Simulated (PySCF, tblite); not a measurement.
# C₅H₁₆GeOSi: geometry, infrared bands and NMR shifts

Wanted: the infrared bands and NMR shifts of C₅H₁₆GeOSi (`COC[C@H](C)[SiH2][GeH2][CH3]`), by calculation.

The runs use tblite 0.8.0 and PySCF 2.14.0, with density-fitted response routines of our own; the level of theory stands in each step. All values are computed, except where a source is named. Atoms are numbered from 0 throughout.

### Step 1. The starting structure

24 atoms, charge 0, multiplicity 1; geometry from: force field or distance geometry start.

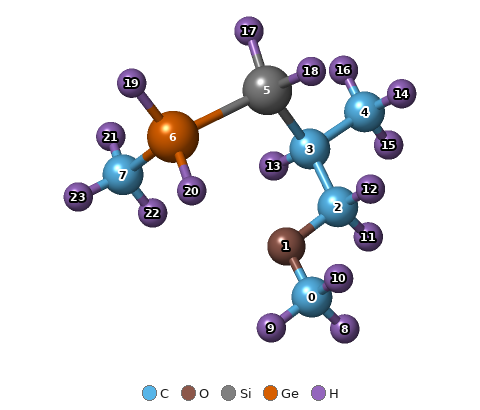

The starting geometry (carbon blue, oxygen brown, silicon grey, germanium orange, hydrogen purple), atoms numbered.

### Step 2. Geometry optimisation with GFN2-xTB

Job settings and geometry (Å):

```
{"job": {"kind": "relax", "xc": "GFN2-xTB", "basis": "xTB"}, "charge": 0, "multiplicity": 1}
C     -2.373200     1.327600    -1.085200
O     -1.155100     0.677700    -0.900800
C     -1.373300    -0.624700    -0.372300
C     -0.042400    -1.297500    -0.079500
C     -0.254700    -2.784200     0.276100
Si     0.849200    -0.454900     1.352900
Ge     1.549200     1.670700     0.742800
C      2.451100     1.573200    -0.970800
H     -3.023500     0.773500    -1.799800
H     -2.186800     2.331200    -1.512400
H     -2.914400     1.479700    -0.119300
H     -1.932000    -1.233600    -1.130800
H     -1.995800    -0.580400     0.568700
H      0.613900    -1.244500    -0.972400
H     -0.903000    -2.882600     1.168400
H     -0.738200    -3.304800    -0.572100
H      0.723500    -3.273000     0.467200
H      2.040600    -1.250400     1.710600
H     -0.035800    -0.367400     2.529200
H      2.530600     2.222600     1.820800
H      0.315600     2.610600     0.636500
H      3.313600     0.886800    -0.897600
H      1.743100     1.191200    -1.724700
H      2.786000     2.572800    -1.270200
```

The run is started by

```sh
$ OMP_NUM_THREADS=1 python probes_run.py task.json out
```

One launch serves the whole session: the jobs run in the order shown.

The log of the run:

```text
step      E/eV     max force
  0    -722.87508    0.944
  1    -722.97285    0.567
  2    -723.03031    0.421
  3    -723.04704    0.347
  4    -723.06883    0.308
  5    -723.07878    0.287
  6    -723.09273    0.346
  7    -723.10410    0.266
  8    -723.11472    0.238
  9    -723.12164    0.167
 10    -723.12631    0.131
 11    -723.13023    0.159
 12    -723.13491    0.195
 13    -723.13985    0.170
 14    -723.14400    0.121
 15    -723.14687    0.124
 16    -723.14917    0.100
 17    -723.15193    0.128
 18    -723.15585    0.166
 19    -723.16068    0.156
 20    -723.16536    0.166
 21    -723.16934    0.135
 22    -723.17307    0.171
 23    -723.17650    0.150
 24    -723.17912    0.113
 25    -723.18087    0.083
 26    -723.18229    0.093
 27    -723.18399    0.133
 28    -723.18619    0.136
 29    -723.18860    0.101
 30    -723.19075    0.112
 31    -723.19257    0.089
 32    -723.19413    0.073
 33    -723.19561    0.085
 34    -723.19714    0.096
 35    -723.19870    0.111
 36    -723.20036    0.108
 37    -723.20224    0.110
 38    -723.20422    0.114
 39    -723.20596    0.100
 40    -723.20737    0.079
 41    -723.20858    0.083
 42    -723.20984    0.093
 43    -723.21135    0.084
 44    -723.21287    0.090
 45    -723.21406    0.074
 46    -723.21500    0.078
 47    -723.21603    0.087
 48    -723.21728    0.099
 49    -723.21868    0.156
 50    -723.22002    0.085
 51    -723.22119    0.065
 52    -723.22199    0.052
 53    -723.22281    0.069
 54    -723.22371    0.091
 55    -723.22468    0.089
 56    -723.22565    0.090
 57    -723.22668    0.067
 58    -723.22784    0.092
 59    -723.22921    0.117
 60    -723.23060    0.104
 61    -723.23173    0.103
 62    -723.23255    0.085
 63    -723.23330    0.079
 64    -723.23421    0.081
 65    -723.23492    0.076
 66    -723.23544    0.052
 67    -723.23577    0.038
 68    -723.23610    0.043
 69    -723.23650    0.049
 70    -723.23698    0.046
 71    -723.23757    0.061
 72    -723.23834    0.067
 73    -723.23929    0.066
 74    -723.24030    0.073
 75    -723.24118    0.069
 76    -723.24189    0.054
 77    -723.24246    0.052
 78    -723.24295    0.047
 79    -723.24342    0.040
 80    -723.24387    0.046
 81    -723.24428    0.040
 82    -723.24459    0.040
 83    -723.24481    0.033
 84    -723.24500    0.029
 85    -723.24524    0.028
 86    -723.24542    0.025
 87    -723.24563    0.031
 88    -723.24584    0.034
 89    -723.24606    0.028
 90    -723.24622    0.023
 91    -723.24632    0.020
 92    -723.24639    0.019
 93    -723.24647    0.016
 94    -723.24656    0.022
 95    -723.24667    0.029
 96    -723.24680    0.033
 97    -723.24693    0.030
 98    -723.24704    0.019
 99    -723.24714    0.018
100    -723.24724    0.022
101    -723.24734    0.022
102    -723.24743    0.021
103    -723.24750    0.017
104    -723.24755    0.014
105    -723.24759    0.013
106    -723.24765    0.015
107    -723.24773    0.018
108    -723.24782    0.023
109    -723.24790    0.026
110    -723.24800    0.022
111    -723.24811    0.020
112    -723.24822    0.017
113    -723.24828    0.014
114    -723.24832    0.016
115    -723.24836    0.016
116    -723.24839    0.012
117    -723.24841    0.010
```

Relaxation path: (not every step is listed)

```tsv
step	energy from step 0 (eV)	largest force (eV/Å)
0	0.0000	0.9437
1	-0.0978	0.5675
2	-0.1552	0.4215
3	-0.1720	0.3471
4	-0.1938	0.3080
5	-0.2037	0.2874
6	-0.2176	0.3463
7	-0.2290	0.2660
8	-0.2396	0.2380
18	-0.2808	0.1658
28	-0.3111	0.1358
38	-0.3291	0.1144
48	-0.3422	0.0991
58	-0.3528	0.0917
68	-0.3610	0.0431
78	-0.3679	0.0466
88	-0.3708	0.0337
98	-0.3720	0.0187
108	-0.3727	0.0233
112	-0.3731	0.0175
113	-0.3732	0.0136
114	-0.3732	0.0159
115	-0.3733	0.0158
116	-0.3733	0.0122
117	-0.3733	0.0096
```

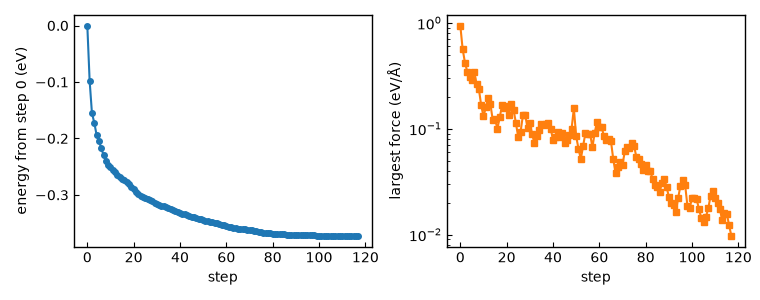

Energy and largest force along the relaxation.

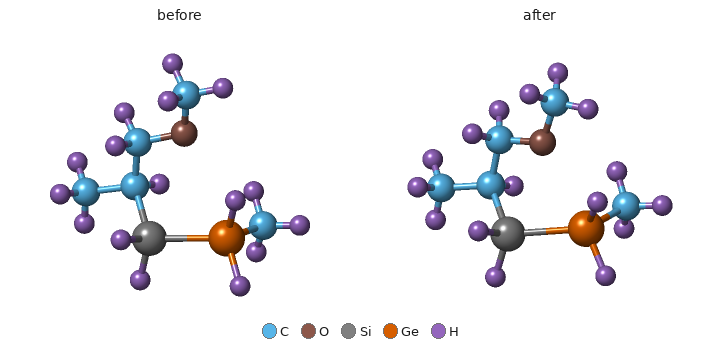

Before and after, at one scale.

Close pairs (by a distance rule), those that changed most:

```tsv
bond	before (Å)	after (Å)	change (Å)
Ge6–H20	1.555	1.509	-0.046
Ge6–C7	1.939	1.974	+0.035
Ge6–H19	1.559	1.525	-0.033
C2–H12	1.129	1.102	-0.027
C3–Si5	1.886	1.911	+0.026
C4–H16	1.110	1.087	-0.023
C3–C4	1.543	1.521	-0.022
C0–H10	1.118	1.097	-0.021
```

The next job starts from the end point, and lists it.

### Step 3. Vibrational analysis with GFN2-xTB

Job settings and geometry (Å):

```
{"job": {"kind": "ir", "xc": "GFN2-xTB", "basis": "xTB"}, "charge": 0, "multiplicity": 1}
C     -2.003920     1.438849    -0.976267
O     -0.937081     0.643272    -0.537187
C     -1.243527    -0.730425    -0.451206
C     -0.000189    -1.469222     0.019628
C     -0.339323    -2.903672     0.395255
Si     0.779056    -0.472083     1.452202
Ge     1.415492     1.632922     0.675982
C      2.079404     1.726997    -1.180911
H     -2.314652     1.157740    -1.990117
H     -1.647233     2.466477    -0.975846
H     -2.866852     1.351195    -0.304860
H     -1.586620    -1.099470    -1.432236
H     -2.063402    -0.881847     0.269017
H      0.709289    -1.487202    -0.814090
H     -1.042001    -2.924589     1.225640
H     -0.786924    -3.435487    -0.444583
H      0.558352    -3.436120     0.697676
H      1.906303    -1.275336     1.950383
H     -0.209085    -0.415811     2.538775
H      2.560279     2.186692     1.518552
H      0.379364     2.714894     0.856215
H      2.952181     1.089736    -1.303204
H      1.320012     1.399986    -1.883872
H      2.369341     2.742266    -1.439686
```

The log of the run:

```text
mode    cm-1     km/mol
  1      30.2      0.06
  2      72.0      1.70
  3      84.2      0.36
  4      98.9      0.86
  5     104.3      3.58
  6     131.0      0.33
  7     137.3      1.57
  8     159.4      3.31
  9     218.5      0.19
 10     226.0      0.66
 11     230.8      2.52
 12     291.5      1.95
 13     375.5     60.50
 14     390.6      2.88
 15     418.3      1.50
 16     428.8     11.33
 17     472.0      3.74
 18     578.5     67.72
 19     583.5     12.78
 20     598.1     14.08
 21     633.3    284.64
 22     666.1      3.83
 23     687.6    358.08
 24     774.8    361.57
 25     819.0     37.65
 26     835.5    114.85
 27     894.5    210.70
 28     937.3     14.80
 29     975.3     21.54
 30     998.8     25.48
 31    1025.8     10.88
 32    1113.8     29.18
 33    1119.2     53.09
 34    1136.2      3.82
 35    1146.5     21.70
 36    1185.4     10.63
 37    1205.1     12.70
 38    1281.3      5.50
 39    1296.7      2.71
 40    1326.6      1.63
 41    1354.6      8.54
 42    1404.6      0.05
 43    1418.3      1.49
 44    1466.6      4.52
 45    1473.5      0.09
 46    1474.0      0.37
 47    1488.3      4.86
 48    1504.8      1.49
 49    1507.0      1.85
 50    1509.9      4.89
 51    1826.0    533.94
 52    1931.6    490.34
 53    2182.0    450.47
 54    2191.2    231.26
 55    2824.2     77.09
 56    2864.7     65.36
 57    2901.4     44.64
 58    2922.8     51.40
 59    2926.5     61.98
 60    2996.9     56.78
 61    3006.3     36.36
 62    3011.9     23.87
 63    3026.3     39.81
 64    3031.8     15.40
 65    3034.7     25.66
 66    3043.6     26.02
```

Hardware: 1 thread of Arm Neoverse V1, shared host.

Which atoms move in the most intense modes:

```tsv
cm⁻¹	km/mol	atoms
633	284.6	H19 42 %, H20 24 %, H23 10 %
688	358.1	H17 42 %, H18 24 %, Si5 21 %
775	361.6	H17 38 %, H18 38 %
894	210.7	H20 49 %, H19 47 %
1826	533.9	H19 91 %
1932	490.3	H20 91 %
2182	450.5	H17 86 %, H18 10 %
2191	231.3	H18 86 %, H17 11 %
```

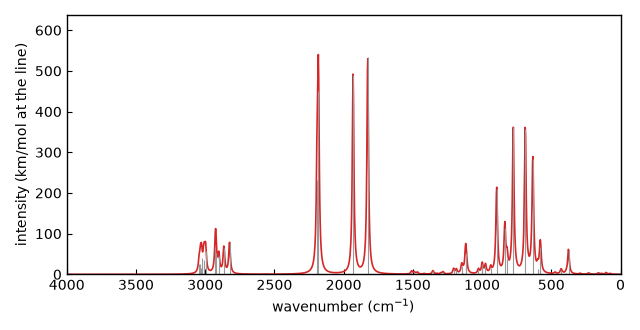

The infrared spectrum from these modes, unscaled. Lines are broadened to a width of 14 cm⁻¹ (Lorentzian).

### Step 4. NMR shieldings: PBE0/pcSseg-1

Settings changed since step 3:

```diff
@@ -1,2 +1,2 @@
-{"job": {"kind": "ir", "xc": "GFN2-xTB", "basis": "xTB"}, "charge": 0, "multiplicity": 1}
+{"job": {"kind": "nmr", "xc": "PBE0", "basis": "pcSseg-1"}, "charge": 0, "multiplicity": 1}
 C     -2.003920     1.438849    -0.976267
```

Method: GIAO PBE0/pcSseg-1 NMR shielding, non-relativistic, gas phase.

The log of the run:

```text
coarse grid: 84464 points
cycle   1  E = -2640.7809230395  dE = -1.169e-01  |g| = 1.024e+00  |ddm| = 4.256e+00
cycle   2  E = -2640.6954604602  dE =  8.546e-02  |g| = 1.173e+00  |ddm| = 1.470e+00
cycle   3  E = -2640.8906846493  dE = -1.952e-01  |g| = 1.809e-01  |ddm| = 1.020e+00
cycle   4  E = -2640.8960274498  dE = -5.343e-03  |g| = 6.545e-02  |ddm| = 1.668e-01
cycle   5  E = -2640.8966149247  dE = -5.875e-04  |g| = 1.001e-02  |ddm| = 5.481e-02
cycle   6  E = -2640.8966386423  dE = -2.372e-05  |g| = 2.847e-03  |ddm| = 1.343e-02
cycle   7  E = -2640.8966405617  dE = -1.919e-06  |g| = 7.267e-04  |ddm| = 2.979e-03
final grid: 178168 points
cycle   8  E = -2640.8966983460  dE = -1.089e-07  |g| = 8.865e-04  |ddm| = 3.318e-03
cycle   9  E = -2640.8966982245  dE =  1.215e-07  |g| = 1.168e-03  |ddm| = 1.832e-03
cycle  10  E = -2640.8966985219  dE = -2.975e-07  |g| = 5.416e-05  |ddm| = 1.003e-03
cycle  11  E = -2640.8966985227  dE = -7.026e-10  |g| = 2.181e-05  |ddm| = 8.061e-05
converged SCF energy = -2640.8966985227

GIAO shielding tensors (ppm)
atom      isotropic    diamagn.    paramagn.     s11        s22        s33       span
  0 C      127.840     243.402    -115.562     96.518    102.241    184.760     88.242
  1 O      290.040     404.326    -114.286    260.066    282.977    327.077     67.011
  2 C      105.071     247.361    -142.290     68.817     92.027    154.369     85.552
  3 C      164.516     252.677     -88.161    148.308    169.801    175.438     27.130
  4 C      170.076     244.894     -74.818    159.106    161.575    189.546     30.440
  5 Si     405.981     882.143    -476.162    372.298    386.579    459.065     86.767
  6 Ge    1587.434    2757.457   -1170.022   1522.349   1564.344   1675.611    153.263
  7 C      192.547     252.214     -59.667    186.027    193.290    198.326     12.299
  8 H       28.448      29.191      -0.743     24.394     25.524     35.426     11.032
  9 H       27.825      30.584      -2.759     22.910     26.489     34.077     11.167
 10 H       28.535      29.445      -0.910     24.496     25.767     35.343     10.847
 11 H       27.936      32.437      -4.501     24.019     27.745     32.043      8.024
 12 H       28.720      33.352      -4.632     24.933     28.649     32.578      7.645
 13 H       30.159      34.844      -4.685     25.678     30.518     34.281      8.602
 14 H       30.907      29.388       1.519     26.528     29.123     37.070     10.542
 15 H       30.479      28.533       1.945     25.314     27.754     38.368     13.055
 16 H       30.325      28.661       1.664     25.187     28.269     37.520     12.333
 17 H       27.969      30.533      -2.564     23.861     26.393     33.654      9.793
 18 H       28.090      30.609      -2.520     24.828     26.227     33.214      8.386
 19 H       28.083      30.078      -1.995     21.109     22.412     40.729     19.620
 20 H       28.161      32.093      -3.932     21.814     23.786     38.884     17.070
 21 H       31.452      31.060       0.392     26.404     28.371     39.579     13.175
 22 H       31.368      34.151      -2.783     25.178     31.080     37.847     12.669
 23 H       31.280      29.096       2.184     25.916     27.480     40.443     14.527
```

Wall time 83 s (1 thread of Arm Neoverse V1, shared host); peak memory 1.1 GiB.

Shifts follow as δ = σ(reference) − σ, with reference shieldings (ppm) from runs at the same level and on the same kind of geometry: ¹H TMS 31.72, ¹³C TMS 186.9, ²⁹Si TMS 349.2, ¹⁷O H2O 336.1, ⁷³Ge GeMe4 1331. The references are single molecules in the gas phase, so shifts against H2O, NH3, PH3, H3PO4 or CFCl3 are not on the usual liquid scales and can be off by tens of ppm. Atoms listed in one row are averaged.

```tsv
atoms	environment	σ (ppm)	δ (ppm)
C2	sp3 CH2 bonded to O	105.1	81.9
C0	methyl carbon bonded to O	127.8	59.1
C3	sp3 CH bonded to Si	164.5	22.4
C4	methyl carbon	170.1	16.8
C7	methyl carbon bonded to Ge	192.5	-5.6
H11	hydrogen on an sp3 CH2 bonded to O	27.94	3.78
H17	hydrogen on a silicon bonded to C, Ge	27.97	3.75
H19	hydrogen on a germanium bonded to C, Si	28.08	3.63
H18	hydrogen on a silicon bonded to C, Ge	28.09	3.63
H20	hydrogen on a germanium bonded to C, Si	28.16	3.56
H8, H9, H10	hydrogen on a methyl carbon bonded to O	28.27	3.45
H12	hydrogen on an sp3 CH2 bonded to O	28.72	3.00
H13	hydrogen on an sp3 CH bonded to Si	30.16	1.56
H14, H15, H16	hydrogen on a methyl carbon	30.57	1.15
H21, H22, H23	hydrogen on a methyl carbon bonded to Ge	31.37	0.35
O1	ether oxygen	290.0	46.0
Si5	silicon bonded to C, Ge, 2 H	406.0	-56.8
Ge6	germanium bonded to C, Si, 2 H	1587	-256
```

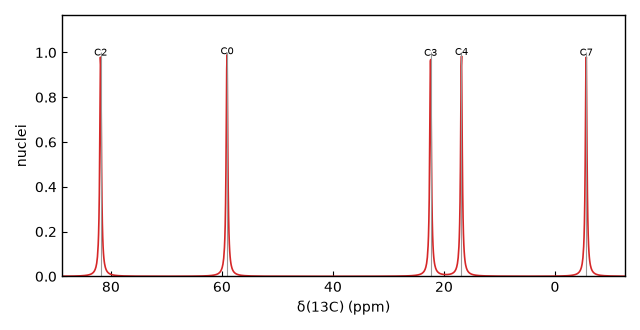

¹³C lines at the computed shifts, without couplings. Lines are broadened to a width of 0.35 ppm (Lorentzian).

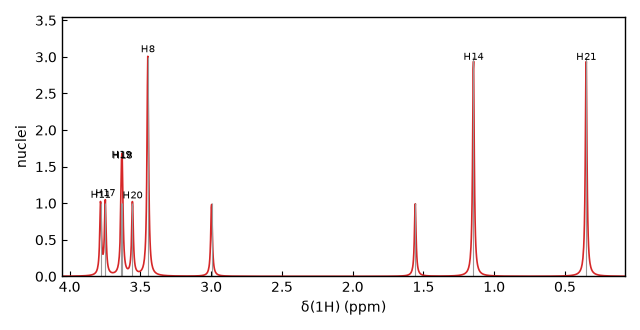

¹H lines at the computed shifts, without couplings. Lines are broadened to a width of 0.01 ppm (Lorentzian).

The run also stored atomic charges by several schemes (e):

```tsv
atoms	Mulliken	IAO	Hirshfeld	ESP fit
C0	-0.01	-0.20	-0.04	-0.34
O1	-0.56	-0.38	-0.09	-0.03
C2	0.14	-0.04	0.00	-0.26
C3	-0.61	-0.36	-0.11	0.25
C4	-0.22	-0.41	-0.12	-0.54
Si5	0.55	0.46	0.23	0.05
Ge6	0.01	0.38	0.22	0.34
C7	-0.54	-0.66	-0.21	-0.47
```

Mulliken charges:

C0 -0.01; O1 -0.56; C2 0.14; C3 -0.61; C4 -0.22; Si5 0.55; Ge6 0.01; C7 -0.54; H8 0.09; H9 0.13; H10 0.10; H11 0.10; H12 0.10; H13 0.15; H14 0.11; H15 0.11; H16 0.13; H17 -0.07; H18 -0.06; H19 -0.02; H20 -0.02; H21 0.13; H22 0.13; H23 0.14

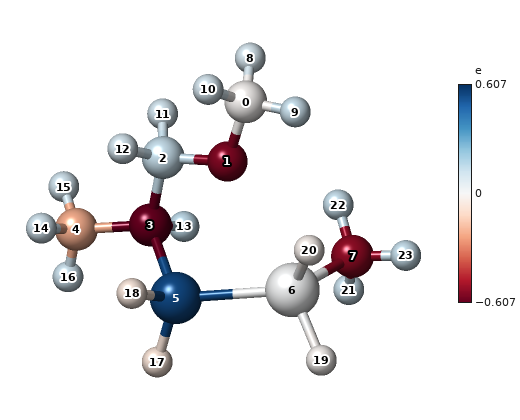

Mulliken charges, as colours on the atoms.

Mayer bond orders: C0–O1 0.92, O1–C2 0.90, C2–C3 1.00, C3–C4 1.05, C3–Si5 0.86, Si5–Ge6 0.91, Ge6–C7 0.98.

The fields below are evaluated on a grid from the run's orbitals.

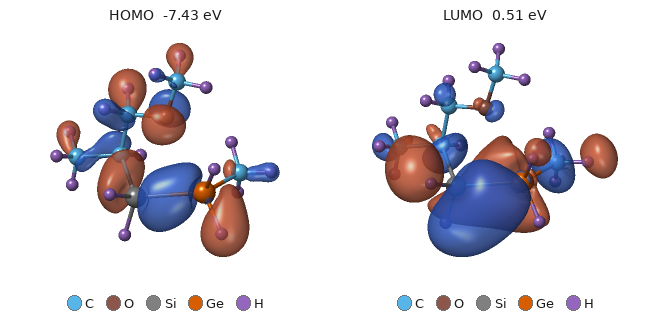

PBE0/pcSseg-1 orbitals near the gap, drawn at the value that encloses 70 % of each; the two colours are the two signs.

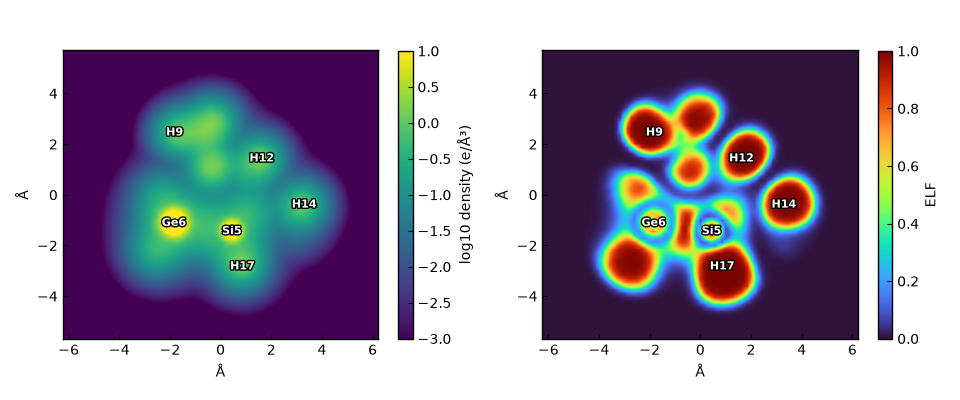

Density (left) and ELF (right) in a plane through or near 6 of the atoms.

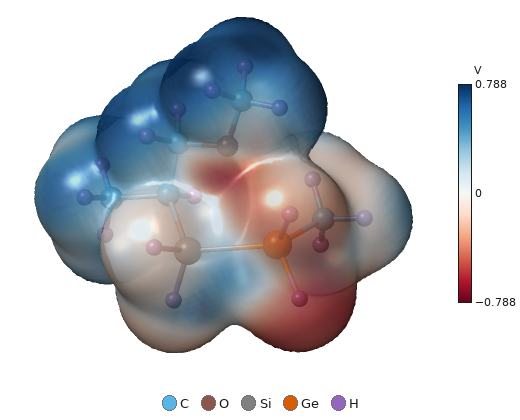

The potential that a unit positive charge feels on the 0.002 e/bohr³ surface, from -0.57 to 0.79 V.

### Step 5. Results

```
                                                              quantity                                                           value
                             strongest single infrared mode (GFN2-xTB)                                           1826 cm⁻¹, 534 km/mol
                                          zero-point energy (GFN2-xTB)                                                  120.1 kcal/mol
                                ¹³C shifts against TMS (PBE0/pcSseg-1)                                81.9, 59.1, 22.4, 16.8, -5.6 ppm
¹H shifts against TMS (PBE0/pcSseg-1, means over atoms taken as alike)  3.78, 3.75, 3.63, 3.63, 3.56, 3.45, 3.00, 1.56, 1.15, 0.35 ppm
                                ¹⁷O shifts against H2O (PBE0/pcSseg-1)                                                        46.0 ppm
                               ²⁹Si shifts against TMS (PBE0/pcSseg-1)                                                       -56.8 ppm
                             ⁷³Ge shifts against GeMe4 (PBE0/pcSseg-1)                                                        -256 ppm
                                 surface potential, least and greatest                                              -0.57 V and 0.79 V
```

**Reading.** The optimisation took 117 steps and gained 0.373 eV; among the close pairs (by a distance rule), Ge6–H20 changed most, from 1.555 to 1.509 Å. All 66 modes are real, so the xTB geometry is a minimum. The strongest single mode, at 1826 cm⁻¹, moves mainly H19. Unscaled tight-binding wavenumbers are off by several per cent, some by more. Its intensities can rank the bands wrongly. The most deshielded carbon is C2 (sp3 CH2 bonded to O), at 81.9 ppm: deshielded by the electronegative neighbour. At PBE0/pcSseg-1: The widest tensor belongs to Ge6: span 153 ppm, with a paramagnetic part of -1170 ppm. Spin-orbit coupling is left out, which matters for shieldings and couplings at and beside the heavy atoms.
